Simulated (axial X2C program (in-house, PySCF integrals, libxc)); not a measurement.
**Run report: IAs⁺, relativistic diatomic calculation**

System: IAs⁺, single determinant with M_S = 1/2 and |Λ| = 1.
Method: HF, spin-free X2C-1e, I dyall-cv3z, As dyall-cv3z (cores contracted) (axial X2C program (in-house, PySCF integrals, libxc)).

### Input file
```
{"zs": [53, 33], "q": 1, "bas": ["dyall-cv3z", "dyall-cv3z"], "levels": ["PBE0", "HF", "TPSSh"], "cc": true, "r0": 2.54, "thr": -2.0, "nmax": 90, "npts": 10, "nst": 2, "ntry": 6}
```

The line is the task of a batch: nuclear charges, charge, bases, the levels to run, a first guess of the distance and further settings. This report covers HF without spin-orbit coupling. The log is that of the reference distance 2.387 Å.

The run was one of a batch that the task file lists, launched with:
```bash
python <driver script> task.json out
```

### Log
```
spin-free X2C-1e  HF
basis functions 227  fitting functions 1218  grid points 5802
iter        total energy     max residual
   1      -9371.523658573     2.93e-01
   2      -9371.560345947     6.41e-03
   3      -9371.561920876     3.25e-03
   4      -9371.562286976     1.67e-03
   5      -9371.562460138     1.07e-03
   6      -9371.562548737     7.08e-04
   7      -9371.562610299     5.52e-04
   8      -9371.562640793     6.03e-04
   9      -9371.562670098     5.22e-04
  10      -9371.562716319     4.35e-04
  11      -9371.562807632     2.26e-04
  12      -9371.562850620     1.65e-04
  13      -9371.562863890     7.39e-05
  14      -9371.562866341     1.25e-05
  15      -9371.562866384     5.78e-06
  16      -9371.562866384     2.87e-06
converged
one-electron -13651.47269900  Coulomb 4155.01886335  exact exchange -262.84717146  xc functional 0.00000000  nuclear repulsion 387.73814072
correlated 11  virtual 281  natural virtual 90  E(MP2) -0.232502586  MP2 remainder -0.007728498
iter   CCSD correlation   residual
   1     -0.240384435   1.33e-01
   2     -0.248095852   6.23e-02
   3     -0.251109341   3.43e-02
   4     -0.251828405   2.05e-02
   5     -0.252422517   1.09e-02
   6     -0.252568955   4.88e-03
   7     -0.252631732   2.00e-03
   8     -0.252648400   8.42e-04
   9     -0.252646192   3.36e-04
  10     -0.252649435   1.21e-04
  11     -0.252649054   5.40e-05
  12     -0.252649653   2.93e-05
  13     -0.252649341   1.76e-05
  14     -0.252649311   9.73e-06
  15     -0.252649311   4.60e-06
(T) -0.014321747621378384  T1 0.0567  D1 0.1253  max T2 0.085
```

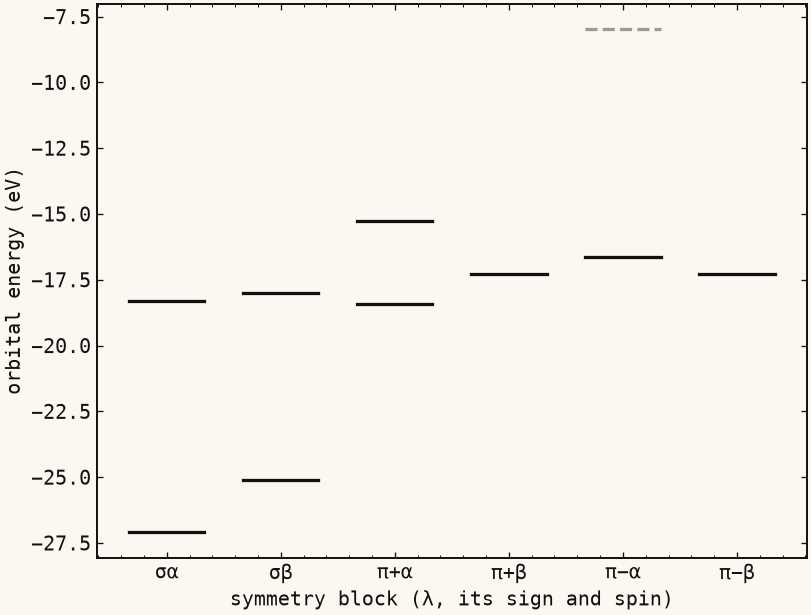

Figure 1. Orbital energies near the frontier at 2.39 Å, filled (solid) and empty (dashed); a label such as π−α means λ = −1 and α spin. The highest filled orbital (π+α; 51 % I p, 45 % As p) lies at −15.26 eV, the lowest empty one (π−α; 58 % As p, 37 % I p) at −7.98 eV.

### What the run reported

- outcome: 2 of 5 points not converged
- largest ⟨S²⟩ along the curve: 0.92
- hardware: 1 CPU thread, shared host
- wall time: 19 s

### What went wrong

2 of the 5 points of the curve did not converge at the level reported and have no energy. The SCF at the reference distance, whose log is shown, did converge. The curve is incomplete. Hartree–Fock lacks correlation, so it usually binds too weakly. ⟨S²⟩ reaches 0.92 where a pure state of this multiplicity has 0.75, so the determinant is spin-contaminated.
